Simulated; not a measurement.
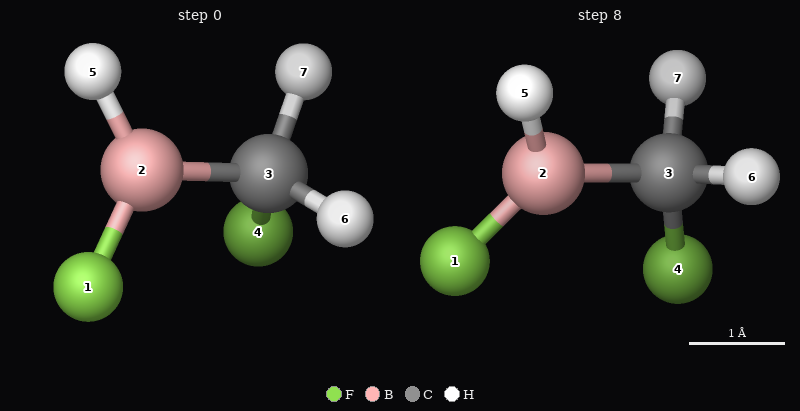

The structure of CH3BF2 (coarse preliminary run) before (left) and after (right) a relaxation, at one scale.

Style: ball-and-stick. Shown at a tilt.

The start comes from a force field.

Level of theory: RKS PBE-D4/def2-SVP. Settings: force threshold 0.03 eV/Å; at most 200 steps.

**Describe what moved and what it gained.**

After 8 geometry steps the energy has fallen by 40.7 kJ/mol. Largest force component: 2.5 eV/Å at the start, 0.0041 eV/Å at the end. The atom that moves furthest after the best rigid fit is H5 (0.73 Å). Largest moves by element: H 0.73 Å, F 0.71 Å, C 0.04 Å, B 0.04 Å. Some distances before and after: F1–B2 1.406 → 1.328 Å, C3–H7 1.159 → 1.120 Å, B2–H5 1.190 → 1.221 Å, C3–F4 1.364 → 1.385 Å. Among the angles between lasting bonds that change: F4–C3–H7 105.1° → 110.0°, F1–B2–H5 122.2° → 117.9°, F1–B2–C3 117.4° → 121.2°. Among other motions, groups turn about B2–C3 by about 60°.

The run behind this (7 atoms in its input) took 8.5 s of wall time on 2 threads of Arm Neoverse V1. Launch command: `dft run in.yaml --threads 2 --pin off --events-out ev --progress --plain --max-ram 4352MiB`. The host was shared, and the program was a development build.
